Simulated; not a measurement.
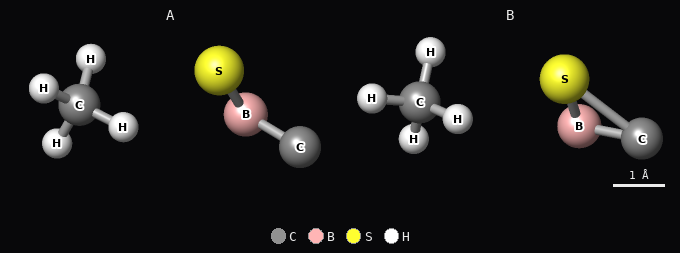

Two geometries of C$_{2}$H$_{4}$BS (charge +1), drawn at one scale. One is the start of a relaxation, the other its converged end. The picture is a ball-and-stick view, seen at a tilt.

Computed with RKS PBE0-D4/def2-TZVP. Settings: force threshold 0.005 eV/Å; at most 200 steps.

> Which geometry has the lower energy?

Structure B is the relaxed one. Over 12 geometry steps the energy falls by 14.4 kJ/mol. The largest force component goes from 1.2 to 0.0047 eV/Å. The largest move after the best rigid fit is that of an H atom, 0.37 Å. By element the largest moves are H 0.37 Å, B 0.27 Å, S 0.21 Å, C 0.20 Å. Some distances before and after: C–S 2.263 → 2.007 Å, B–S 1.656 → 1.630 Å, C–H 1.116 → 1.095 Å, B–C 1.495 → 1.485 Å. Bond angles that change, for instance: C–B–S 91.7° → 80.1°, H–C–H 112.4° → 109.0°, H–C–H 114.9° → 112.2°. The run took 41 s on 2 threads of Arm Neoverse V1 (shared host).

Limits of the set-up: the start holds two separate molecules, 2.5 Å apart at their closest, whose relative position is a soft coordinate.
